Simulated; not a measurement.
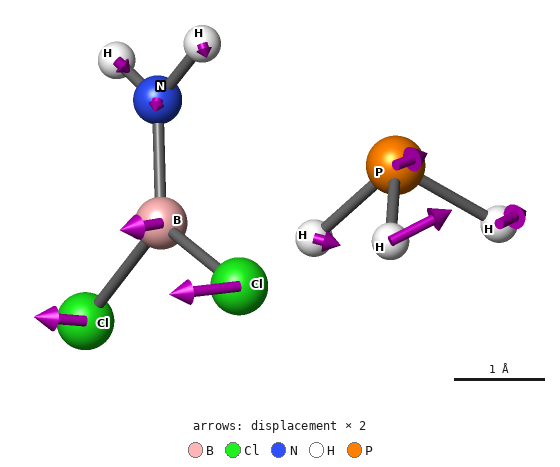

This is a relaxation of BPNH₅Cl₂. The starting structure is drawn; purple arrows show the displacements, 2 times their true length. The two geometries are superimposed by the best rigid fit.

The picture is a ball-and-stick view, seen at a tilt.

The run was meant to prepare an end point of a later path (reaction) calculation, from a guessed geometry; whether the relaxed structure still is that end point isn't judged here.

Theory: RKS PBE0-D4/def2-SVP. Settings: no spin polarisation; force threshold 0.03 eV/Å; at most 50 steps.

Describe the change and its energy.

Over 9 geometry steps the energy falls by 3.63 kcal/mol. The largest force component goes from 0.94 to 0.03 eV/Å. A Cl atom moves most after the best rigid fit: 0.43 Å. By element the largest moves are Cl 0.43 Å, H 0.40 Å, B 0.28 Å, P 0.25 Å, N 0.07 Å. Among the contacts that change: B–Cl 1.825 → 1.767 Å, B–N 1.382 → 1.387 Å, B–Cl 1.762 → 1.766 Å.

Limits of the set-up: the start holds two separate molecules, 2.6 Å apart at their closest, whose relative position is a soft coordinate.

A run of the PBE0-D4/def2-SVP relaxation behind this (10 atoms in its input) took 31 s (wall time) on 2 threads of Arm Neoverse V2, with a peak memory of 0.25 GiB. Launch command: `dft run input.yaml --threads 2 --pin off --max-ram 3072MiB --backend cpu --events-out ev --progress --plain --runs-dir out`. The host was shared, and the program was a development build.
